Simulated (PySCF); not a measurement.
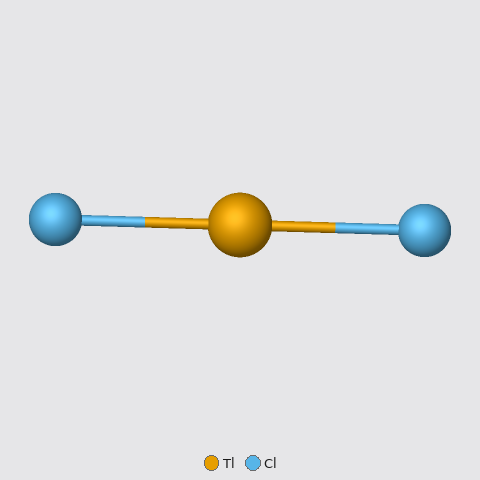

Ball-and-stick drawing of a structure. Every bond is drawn as one stick, whatever its order.

The species has charge +1 and is a spin singlet. Computed geometry: PBE0/def2-TZVP with core potentials optimisation.

What is the molecular formula?

Answer. TlCl₂⁺, 3 atoms: 1 thallium and 2 chlorine.

Give the symmetry (Schoenflies symbol).

Answer. D∞h.

The parts below concern this one geometry. Atoms keep their numbers from picture to picture.

## Shape

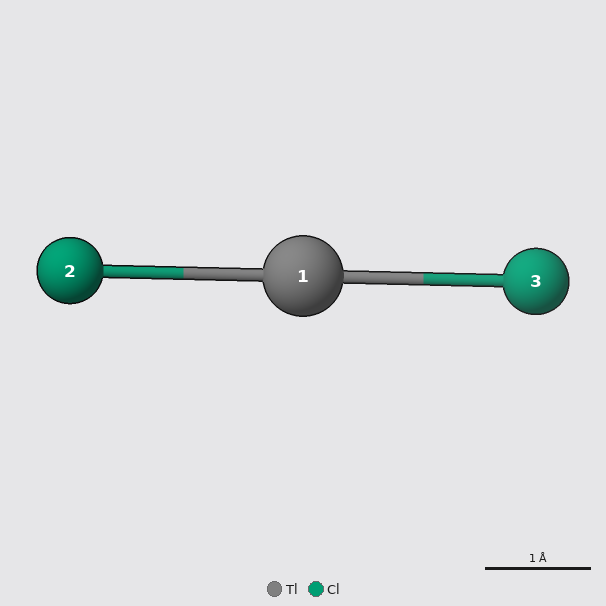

The atoms are numbered.

What are the angles Cl2–Tl1–Cl3?

| angle | degrees |
| --- | --- |
| Cl2–Tl1–Cl3 | 180.0 |

## Vibrations

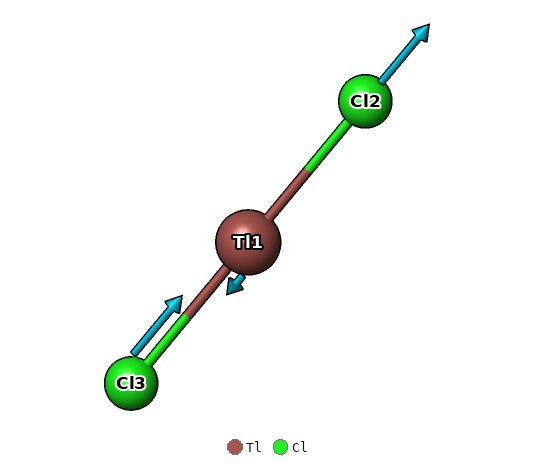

The arrows show one normal mode. Harmonic vibrations computed with RKS-based PBE0, Tl def2-TZVP with ECP60, Cl def2-TZVP; scalar-relativistic core potentials; density fitting (PySCF 2.14.0) at a stationary point of the same level.

What kind of motion is it?

Answer. Mostly out-of-phase stretching of 2 Tl–Cl bonds.

At what wavenumber does it lie?

Answer. 457 cm⁻¹, symmetry σu+ in D∞h, infrared intensity 28 km/mol; it is mode 4 of 4 counted from the lowest.

## Charges

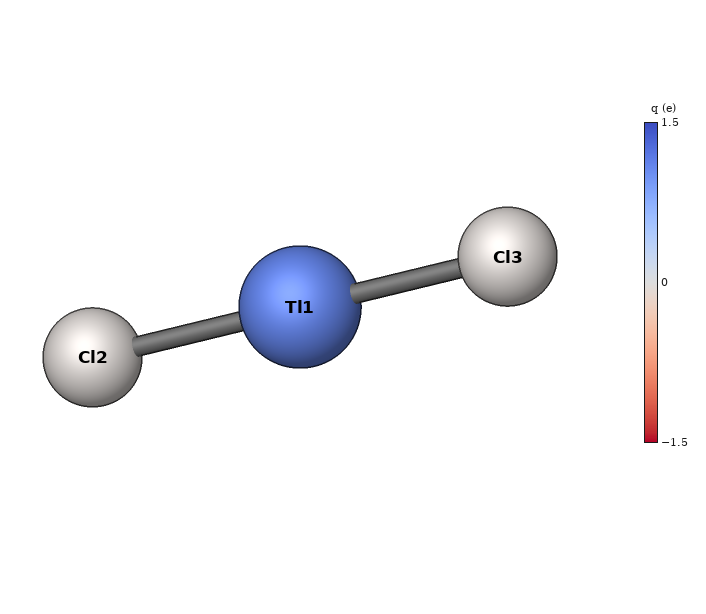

Atoms are coloured by their Mulliken charges. Method: RKS-based PBE0, Tl def2-TZVP with ECP60, Cl def2-TZVP; scalar-relativistic core potentials; density fitting (PySCF 2.14.0).

List the Mulliken charges.

```
atom  value (e)
 Tl1       1.09
 Cl2      −0.04
 Cl3      −0.04
```

## Bond orders

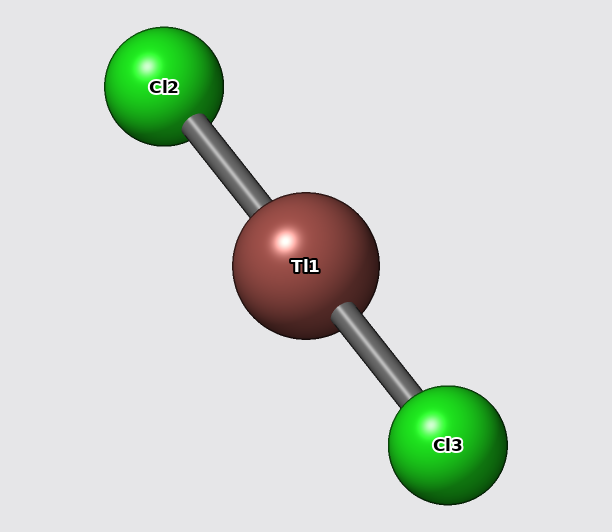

The thickness of each stick grows with its Mayer bond order. Computed with PBE0/def2-TZVP, core potentials on Tl (PySCF 2.14.0).

List the Mayer bond orders of Tl1–Cl2 (one bond of each equivalent set).

```csv
bond,Mayer order,length (Å)
Tl1–Cl2,1.22,2.241
```

Mulliken values depend strongly on the basis set and can even reverse the polarity of a bond.

Timing: the PySCF run behind this (3 atoms in its input) needed 11 s of wall time on 4 threads (processor not recorded).
